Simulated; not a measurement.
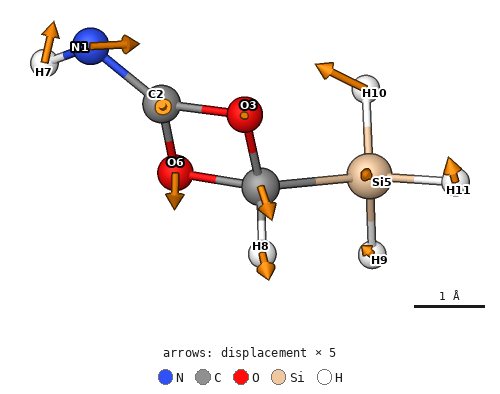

A relaxation of C$_{2}$H$_{5}$NO$_{2}$Si (coarse preliminary run). The starting structure is drawn; orange arrows show the displacements, 5 times their true length. The two geometries are superimposed by the best rigid fit.

The picture is a ball-and-stick view, seen from a free direction.

The start comes from a force field.

All numbers below come from RKS PBE-D4/def2-SVP.

Input
```yaml
crystal:
  periodic: [false, false, false]
  atoms:
    - {symbol: N, position_ang: [2.073100, -2.073600, 0.016200]}
    - {symbol: C, position_ang: [0.962900, -1.332200, 0.049500]}
    - {symbol: O, position_ang: [-0.047600, -1.103300, -0.845500]}
    - {symbol: C, position_ang: [-0.587400, -0.254900, 0.141900]}
    - {symbol: Si, position_ang: [-0.890400, 1.566900, -0.376900]}
    - {symbol: O, position_ang: [0.461700, -0.526700, 1.007600]}
    - {symbol: H, position_ang: [2.533700, -1.914000, 0.904800]}
    - {symbol: H, position_ang: [-1.546900, -0.700600, 0.516400]}
    - {symbol: H, position_ang: [-1.348300, 2.400900, 0.843100]}
    - {symbol: H, position_ang: [0.381700, 2.169000, -0.828900]}
    - {symbol: H, position_ang: [-1.927200, 1.711600, -1.407800]}
basis:
  gaussian: {orbitals: def2-SVP}
hamiltonian: {xc: pbe, dispersion: d4}
relax: {f_tol: 0.03, max_steps: 200}
```

Command:
```bash
dft run in.yaml --threads 4 --pin off --events-out ev --progress --plain --max-ram 10444MiB
```

**What did the optimiser do to the structure, and how much energy did it gain?**

Over 5 accepted moves (7 points after the start) the energy falls by 0.433 eV. Largest force component: 4.3 eV/Å at the start, 0.012 eV/Å at the end. The line search rejected the trial steps at points 3, 6 of the run, counted from 0. The largest move after the best rigid fit is that of H10, 0.18 Å. By element the largest moves are H 0.18 Å, N 0.16 Å, C 0.11 Å, O 0.11 Å, Si 0.04 Å. Some distances before and after: N1–C2 1.335 → 1.254 Å, C4–O6 1.387 → 1.450 Å, Si5–H9 1.547 → 1.502 Å, C2–O6 1.348 → 1.390 Å. Bond angles that change, for instance: C2–N1–H7 105.6° → 112.3°, Si5–C4–H8 109.4° → 115.1°, Si5–C4–O6 118.3° → 113.1°. Cost: 12 s on 4 threads of Arm Neoverse V1 (shared host).
